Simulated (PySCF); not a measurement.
# ClH₅OSi₂ (SMILES O[SiH2][SiH2]Cl): what the fields show

Input file:

```
{"job": {"xc": "PBE0", "basis": "pcSseg-1", "solvent": "dichloromethane", "kind": "nmr", "pop": true}, "charge": 0, "multiplicity": 1}
O     -1.680871     0.800599     0.038534
Si    -0.772833    -0.549660    -0.030131
Si     1.326032     0.387018     0.016345
Cl     2.717599    -1.094207    -0.060767
H     -2.633945     0.780579     0.037102
H     -1.119552    -1.429358     1.095694
H     -1.120819    -1.310855    -1.238867
H      1.648168     1.270955    -1.109704
H      1.649780     1.150923     1.226614
```

Run with:

```sh
OMP_NUM_THREADS=1 python ens_run.py task.json out
```

Geometry: GFN2-xTB.

Level of theory: PBE0/pcSseg-1, SCF density, in a dichloromethane solvent model, non-relativistic (PySCF 2.14.0).

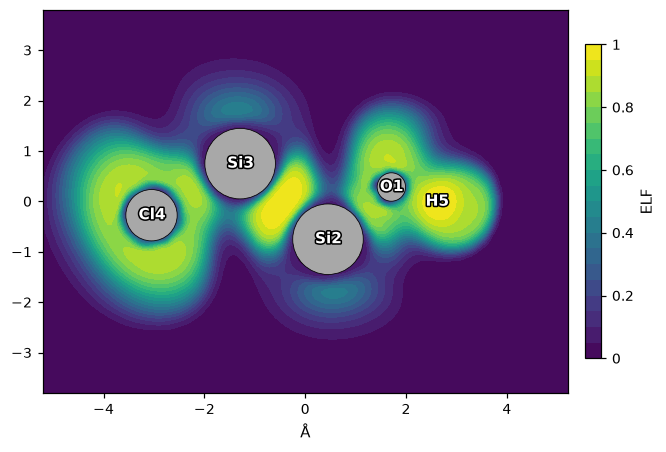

Figure 1. ELF on the plane of atoms Si2, O1 and H5. Grey discs cover the atomic cores.

**What does the map show?**

- Atoms in the plane: O, Si, Cl and H.
- Si–O (1.63 Å): the ELF peaks at about 0.85 between the atoms: a shared but strongly polarised pair.
- Si–Cl (2.03 Å): the ELF peaks at about 0.90 between the atoms; a shared but strongly polarised pair.
- Si–Si (2.30 Å): the ELF peaks at about 1 between the atoms (a shared electron pair).
- O–H (0.95 Å): the ELF climbs to about 1 towards the hydrogen, as it does in any bond to H: a covalent bond by its length.
- The ELF also peaks beside Cl4 and O1, away from the bonds: lone-pair regions.

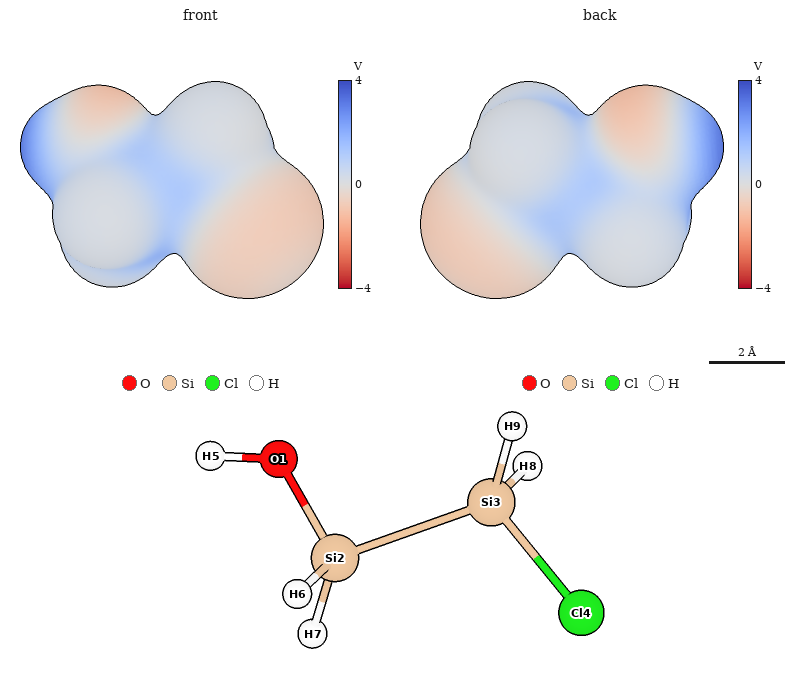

Figure 2. The molecular electrostatic potential painted on the density surface at 0.002 e/bohr³, seen from the front and from behind; red is negative and blue positive. The bare structure is drawn below in the same view.

**Where is the surface potential most negative and most positive?**

The most negative region (about −1.0 V) lies over O1, the most positive (about +3.0 V) over H5. O1 is a likely acceptor of a hydrogen bond.

The PBE0/pcSseg-1 NMR shielding run behind this (9 atoms in its input) took 8.1 s (wall time) on one thread of Intel Xeon 6975P-C, with a peak memory of 0.56 GiB. The host was shared with other jobs, which can slow a run.
